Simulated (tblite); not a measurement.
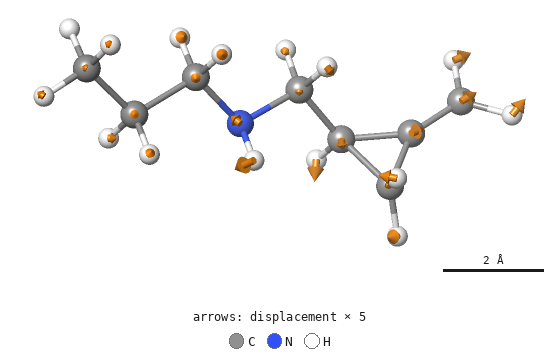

This is a relaxation of C8H15N. The starting structure is drawn; orange arrows show the displacements, 5 times their true length. The two geometries are superimposed by the best rigid fit.

The picture is a ball-and-stick view, seen at a tilt.

Computed with GFN2-xTB geometry optimisation, gas phase (tblite). 

### Which element moves most?

Hydrogen: up to 0.12 Å, against 0.08 Å for carbon.

### What did the optimiser do to the structure, and how much energy did it gain?

Over 48 geometry steps the energy falls by 5.44 kcal/mol. The largest move after the best rigid fit is that of an H atom, 0.12 Å. By element the largest moves are H 0.12 Å, C 0.08 Å, N 0.05 Å. Among the contacts that change: C–C 1.573 → 1.521 Å, C–C 1.414 → 1.465 Å, C–C 1.485 → 1.512 Å, C–N 1.469 → 1.450 Å. Bond angles that change, for instance: C–C–C 67.4° → 62.5°, H–C–H 116.8° → 113.5°, N–C–H 110.6° → 107.5°. The run took 1.2 s on 1 thread of AMD EPYC (shared host).
